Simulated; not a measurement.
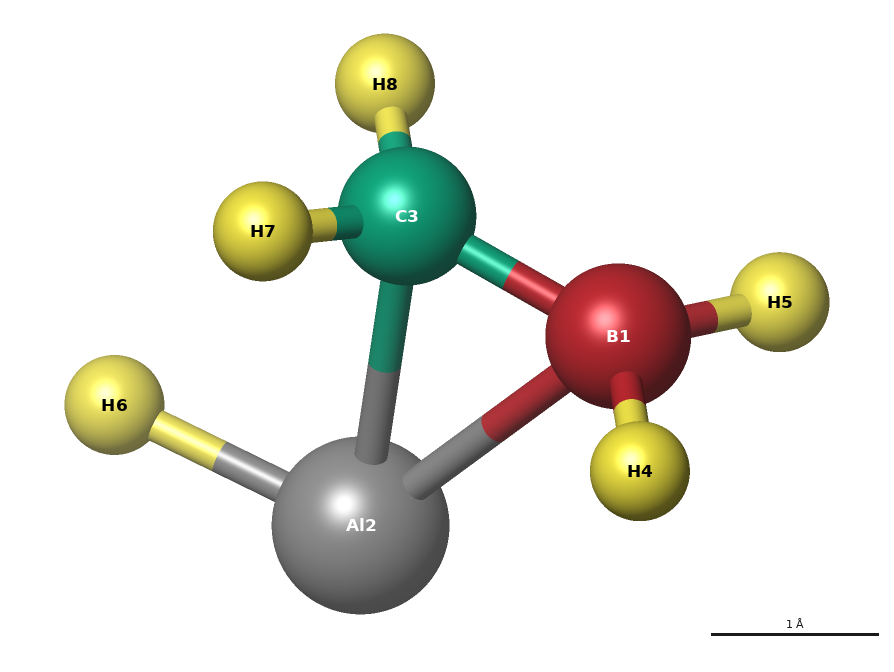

The view is orthographic, and the bar gives the scale. State: charge −1, singlet. The geometry was computed by an optimisation with PBE0-D4/def2-TZVPD. No frequency run is at hand to confirm it as a minimum.

Reconstruct the coordinates (Å) as seen: x to the right, y up, z towards the viewer, origin at the mean of the atomic positions.

```xyz
8
CH5AlB
B    1.04  -0.09   0.49
Al  -0.51  -1.23  -1.06
C   -0.23   0.63   0.28
H    1.17  -0.90   1.38
H    2.01   0.12  -0.21
H   -1.99  -0.50  -1.37
H   -1.10   0.54   0.94
H   -0.37   1.43  -0.45
```

Time and hardware: the PBE0-D4/def2-TZVPD run behind this (8 atoms in its input) took 21 s of wall time on 2 threads of Arm Neoverse V1. The host was shared, and the program was a development build.
